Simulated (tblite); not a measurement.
Geometry relaxation, with input and output: GeN$_{3}$H$_{6}$Cl

System: GeN$_{3}$H$_{6}$Cl, SMILES [NH2][Ge]([NH2])([NH2])[Cl].
Method: GFN2-xTB geometry optimisation, gas phase (tblite 0.8.0).

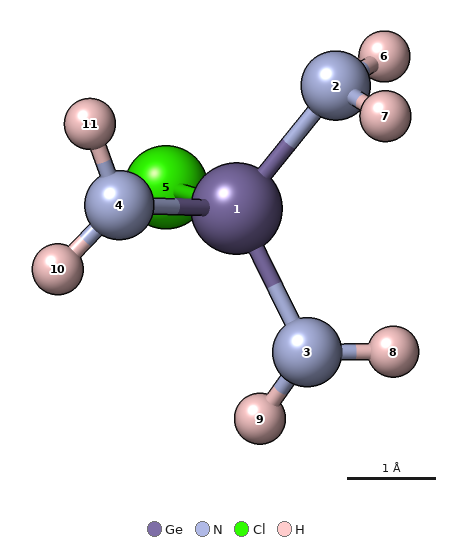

*The structure as given in the input (ball-and-stick view, seen at a tilt; atoms are numbered from 1 in the order of the input). Sticks mark near contacts.*

Bond lengths as drawn: Cl–Ge 2.17 Å, Ge–N 1.84 to 1.87 Å and H–N 1.01 to 1.05 Å.

Input file
```
{"job": {"kind": "relax", "xc": "GFN2-xTB", "basis": "xTB"}, "charge": 0, "multiplicity": 1}
Ge     0.048159    -0.077172     0.304359
N     -1.777805    -0.314642     0.008998
N      1.103010    -0.846587    -0.990018
N      0.314511     1.772029     0.224780
Cl     0.641827    -0.894056     2.227541
H     -2.129850    -1.222813     0.393918
H     -1.900836    -0.208408    -1.012345
H      0.713299    -1.680447    -1.407859
H      2.106362    -0.919625    -0.729433
H      1.287949     2.063592     0.357721
H     -0.402561     2.335719     0.685604
```

The first line tells a small driver script what to run in tblite; the rest is the geometry in Å.

Run on 1 CPU thread, shared host.

Run as:
```bash
OMP_NUM_THREADS=1 python <driver script> task.json out
```

Output
```
step      E/eV     max force
  0    -499.24857    1.433
  1    -499.35044    0.705
  2    -499.43287    0.860
  3    -499.45514    0.428
  4    -499.46173    0.261
  5    -499.46444    0.161
  6    -499.46616    0.133
  7    -499.46787    0.192
  8    -499.47074    0.272
  9    -499.47384    0.261
 10    -499.47620    0.161
 11    -499.47767    0.128
 12    -499.47893    0.141
 13    -499.48058    0.157
 14    -499.48262    0.200
 15    -499.48450    0.161
 16    -499.48556    0.072
 17    -499.48611    0.089
 18    -499.48666    0.092
 19    -499.48736    0.108
 20    -499.48810    0.099
 21    -499.48870    0.070
 22    -499.48916    0.059
 23    -499.48968    0.091
 24    -499.49069    0.160
 25    -499.49284    0.232
 26    -499.49636    0.256
 27    -499.49969    0.168
 28    -499.50204    0.111
 29    -499.50322    0.148
 30    -499.50346    0.289
 31    -499.50552    0.122
 32    -499.50675    0.111
 33    -499.50768    0.107
 34    -499.50828    0.093
 35    -499.50899    0.066
 36    -499.50983    0.051
 37    -499.51033    0.045
 38    -499.51055    0.048
 39    -499.51075    0.045
 40    -499.51099    0.059
 41    -499.51129    0.042
 42    -499.51143    0.102
 43    -499.51174    0.036
 44    -499.51187    0.042
 45    -499.51205    0.049
 46    -499.51226    0.063
 47    -499.51263    0.073
 48    -499.51303    0.084
 49    -499.51331    0.049
 50    -499.51344    0.036
 51    -499.51351    0.025
 52    -499.51356    0.026
 53    -499.51368    0.032
 54    -499.51383    0.027
 55    -499.51396    0.027
 56    -499.51405    0.020
 57    -499.51410    0.019
 58    -499.51417    0.026
 59    -499.51431    0.038
 60    -499.51454    0.052
 61    -499.51482    0.047
 62    -499.51506    0.037
 63    -499.51520    0.027
 64    -499.51527    0.045
 65    -499.51539    0.035
 66    -499.51554    0.037
 67    -499.51574    0.031
 68    -499.51583    0.031
 69    -499.51596    0.032
 70    -499.51609    0.037
 71    -499.51622    0.034
 72    -499.51634    0.041
 73    -499.51652    0.050
 74    -499.51683    0.056
 75    -499.51744    0.147
 76    -499.51803    0.085
 77    -499.51858    0.055
 78    -499.51808    0.224
 79    -499.51909    0.058
 80    -499.51922    0.038
 81    -499.51929    0.031
 82    -499.51933    0.026
 83    -499.51934    0.010
 84    -499.51936    0.008
 85    -499.51937    0.010
 86    -499.51938    0.016
 87    -499.51940    0.017
 88    -499.51941    0.011
 89    -499.51942    0.007
```

Trajectory as extended XYZ (Å, eV, eV/Å), 10 of the 31 frames kept, from step=0 to step=89
```
11
Properties=species:S:1:pos:R:3:forces:R:3 step=0 energy=-499.24857
Ge    0.0482   -0.0772    0.3044   -0.2060   0.8110   0.0520
N    -1.7778   -0.3146    0.0090    0.4840  -0.6320  -0.0080
N     1.1030   -0.8466   -0.9900    0.6280   0.4510   0.4190
N     0.3145    1.7720    0.2248    0.0400  -0.9290  -0.1110
Cl    0.6418   -0.8941    2.2275   -0.1380   0.1010  -0.1590
H    -2.1299   -1.2228    0.3939    0.2930   1.0940  -0.8780
H    -1.9008   -0.2084   -1.0123   -0.2880  -0.4540   0.9070
H     0.7133   -1.6804   -1.4079    0.4660  -0.0640   0.1310
H     2.1064   -0.9196   -0.7294   -1.1900  -0.2810  -0.4630
H     1.2879    2.0636    0.3577   -0.8670   0.1200   0.1790
H    -0.4026    2.3357    0.6856    0.7790  -0.2170  -0.0680
11
Properties=species:S:1:pos:R:3:forces:R:3 step=9 energy=-499.47384
Ge    0.0634   -0.0642    0.3056   -0.1000   0.1180  -0.2100
N    -1.7129   -0.3272    0.0061    0.0880   0.0540   0.0380
N     1.1051   -0.8021   -1.0071   -0.0950  -0.0460   0.0610
N     0.3160    1.7247    0.1961   -0.0070  -0.0170   0.0620
Cl    0.5902   -0.8659    2.2227   -0.0480  -0.0050   0.0350
H    -2.1150   -1.1821    0.3577   -0.0160  -0.0730   0.0460
H    -1.9706   -0.2277   -0.9653   -0.0090   0.0330   0.0100
H     0.7586   -1.6803   -1.3705    0.0460  -0.0040   0.0050
H     2.0718   -0.9369   -0.7570    0.1190   0.0110  -0.0320
H     1.2465    2.0751    0.3736   -0.0250  -0.0150  -0.0160
H    -0.3491    2.2944    0.7014    0.0460  -0.0570   0.0010
11
Properties=species:S:1:pos:R:3:forces:R:3 step=21 energy=-499.48870
Ge    0.0608   -0.0570    0.2627    0.0030  -0.0410  -0.0270
N    -1.7142   -0.3240    0.0131   -0.0170  -0.0300  -0.0080
N     1.1221   -0.8299   -1.0133   -0.0100   0.0270   0.0290
N     0.3181    1.7314    0.1862    0.0150  -0.0170   0.0090
Cl    0.4928   -0.8426    2.2186    0.0070  -0.0090  -0.0240
H    -2.0891   -1.1913    0.3694   -0.0050  -0.0050   0.0010
H    -2.0455   -0.1936   -0.9312    0.0200   0.0350  -0.0010
H     0.8198   -1.7350   -1.3487    0.0190   0.0250   0.0630
H     2.1091   -0.8894   -0.8051   -0.0540   0.0350  -0.0060
H     1.2529    2.0717    0.3566    0.0290  -0.0080  -0.0360
H    -0.3228    2.2671    0.7549   -0.0070  -0.0090  -0.0010
11
Properties=species:S:1:pos:R:3:forces:R:3 step=30 energy=-499.50346
Ge    0.0273   -0.0756    0.2699    0.0280  -0.1520  -0.1470
N    -1.7456   -0.3292    0.0231   -0.0270  -0.0780   0.1320
N     1.0926   -0.8344   -1.0180   -0.0750   0.2380   0.1470
N     0.3269    1.6955    0.1932    0.0140   0.0060  -0.1310
Cl    0.4400   -0.9120    2.2012    0.0070  -0.0130   0.0470
H    -2.1106   -1.2293    0.3032    0.0010   0.0460  -0.0160
H    -2.1035   -0.1028   -0.8900    0.0070   0.0440  -0.0940
H     0.9595   -1.8194   -1.1784   -0.0320  -0.1610   0.0050
H     2.0763   -0.6791   -0.8599    0.1050  -0.0060  -0.0670
H     1.2766    2.0290    0.2181    0.0800  -0.0160   0.0040
H    -0.2355    2.2649    0.8008   -0.1080   0.0910   0.1200
11
Properties=species:S:1:pos:R:3:forces:R:3 step=39 energy=-499.51075
Ge    0.0157   -0.0845    0.2693    0.0200  -0.0210  -0.0180
N    -1.7606   -0.3331    0.0315    0.0160   0.0010  -0.0120
N     1.0922   -0.8363   -1.0025    0.0160  -0.0370   0.0000
N     0.3157    1.6945    0.1735    0.0010   0.0000   0.0300
Cl    0.4152   -0.9332    2.2034    0.0020   0.0230   0.0090
H    -2.1288   -1.2417    0.2743   -0.0020   0.0190  -0.0190
H    -2.1166   -0.0615   -0.8731    0.0170  -0.0080   0.0170
H     1.0176   -1.8400   -1.1003   -0.0110   0.0070   0.0070
H     2.0745   -0.6124   -0.9217   -0.0390   0.0160  -0.0170
H     1.2791    1.9963    0.1768    0.0010  -0.0030  -0.0010
H    -0.2000    2.2596    0.8322   -0.0210   0.0040   0.0030
11
Properties=species:S:1:pos:R:3:forces:R:3 step=51 energy=-499.51351
Ge    0.0199   -0.0966    0.2788   -0.0080   0.0130   0.0020
N    -1.7576   -0.3304    0.0306    0.0090   0.0010  -0.0010
N     1.0754   -0.8607   -1.0009    0.0140  -0.0010  -0.0050
N     0.3158    1.6832    0.1851   -0.0060   0.0110  -0.0110
Cl    0.4120   -0.9127    2.2263    0.0020  -0.0110  -0.0130
H    -2.1400   -1.2413    0.2388    0.0160   0.0040   0.0050
H    -2.0959   -0.0328   -0.8725    0.0060   0.0010   0.0010
H     1.0556   -1.8700   -1.0448   -0.0030  -0.0090   0.0110
H     2.0428   -0.5702   -1.0007   -0.0250   0.0000   0.0010
H     1.2751    1.9971    0.1722    0.0000  -0.0100   0.0170
H    -0.1991    2.2418    0.8502   -0.0040   0.0020  -0.0060
11
Properties=species:S:1:pos:R:3:forces:R:3 step=60 energy=-499.51454
Ge    0.0243   -0.0918    0.2763   -0.0490  -0.0060   0.0150
N    -1.7558   -0.3209    0.0322    0.0220  -0.0070  -0.0230
N     1.0633   -0.8746   -1.0044   -0.0030  -0.0280  -0.0120
N     0.3173    1.6889    0.1840    0.0110   0.0160   0.0000
Cl    0.4204   -0.9121    2.2203    0.0080  -0.0130   0.0050
H    -2.1249   -1.2389    0.2350   -0.0130   0.0140  -0.0080
H    -2.0826   -0.0311   -0.8787   -0.0080  -0.0160   0.0300
H     1.0578   -1.8861   -1.0178    0.0050   0.0410   0.0130
H     2.0243   -0.5679   -1.0326    0.0140  -0.0020  -0.0080
H     1.2768    2.0006    0.2094    0.0180   0.0070   0.0070
H    -0.2169    2.2416    0.8397   -0.0050  -0.0060  -0.0190
11
Properties=species:S:1:pos:R:3:forces:R:3 step=69 energy=-499.51596
Ge    0.0263   -0.0872    0.2733   -0.0230  -0.0220  -0.0010
N    -1.7543   -0.3172    0.0295   -0.0020   0.0110   0.0040
N     1.0502   -0.8928   -1.0071    0.0040  -0.0110  -0.0050
N     0.3327    1.6940    0.1863    0.0000  -0.0190  -0.0140
Cl    0.4299   -0.9273    2.2076   -0.0040   0.0020   0.0060
H    -2.1232   -1.2363    0.2276    0.0070   0.0130   0.0050
H    -2.0904   -0.0233   -0.8763    0.0120   0.0000   0.0130
H     1.0865   -1.9022   -0.9544    0.0050   0.0230  -0.0060
H     1.9962   -0.5531   -1.0980    0.0000   0.0160   0.0050
H     1.2907    2.0024    0.2697   -0.0100  -0.0030   0.0140
H    -0.2406    2.2506    0.8049    0.0110  -0.0090  -0.0190
11
Properties=species:S:1:pos:R:3:forces:R:3 step=81 energy=-499.51929
Ge    0.0270   -0.1086    0.2788   -0.0060   0.0090  -0.0040
N    -1.7620   -0.2946    0.0480    0.0080   0.0040   0.0000
N     1.0356   -0.9210   -1.0081   -0.0090  -0.0170   0.0040
N     0.3691    1.6665    0.1718    0.0030   0.0220   0.0150
Cl    0.4311   -0.9534    2.2081   -0.0020  -0.0020  -0.0050
H    -2.1430   -1.2105    0.2373   -0.0070   0.0030   0.0020
H    -2.0907    0.0077   -0.8579    0.0030  -0.0080   0.0040
H     1.1900   -1.9129   -0.8906    0.0040   0.0120  -0.0010
H     1.9240   -0.4830   -1.2006    0.0070   0.0020  -0.0020
H     1.3065    1.9671    0.3997   -0.0190  -0.0030  -0.0020
H    -0.2837    2.2503    0.6768    0.0180  -0.0220  -0.0110
11
Properties=species:S:1:pos:R:3:forces:R:3 step=89 energy=-499.51942
Ge    0.0289   -0.1090    0.2772   -0.0060   0.0010  -0.0030
N    -1.7610   -0.2903    0.0492    0.0010   0.0040   0.0000
N     1.0329   -0.9272   -1.0097    0.0030  -0.0040   0.0010
N     0.3762    1.6655    0.1715    0.0010   0.0000  -0.0020
Cl    0.4327   -0.9573    2.2036    0.0010  -0.0050   0.0040
H    -2.1458   -1.2036    0.2439    0.0000   0.0070   0.0010
H    -2.0893    0.0078   -0.8581    0.0000  -0.0060  -0.0010
H     1.2034   -1.9145   -0.8789    0.0020   0.0030  -0.0010
H     1.9126   -0.4793   -1.2197   -0.0020   0.0010   0.0000
H     1.3053    1.9663    0.4291    0.0010   0.0010  -0.0020
H    -0.2917    2.2492    0.6551   -0.0020  -0.0020   0.0040
```

Summary

```json
{"quantity": "outcome", "value": "converged"}
{"quantity": "total energy", "value": "−499.5194 eV"}
{"quantity": "wall time", "value": "1.5 s"}
{"quantity": "peak memory", "value": "0.24 GiB"}
```

Hardware used: one thread of Arm Neoverse V1. The machine was shared with other jobs.
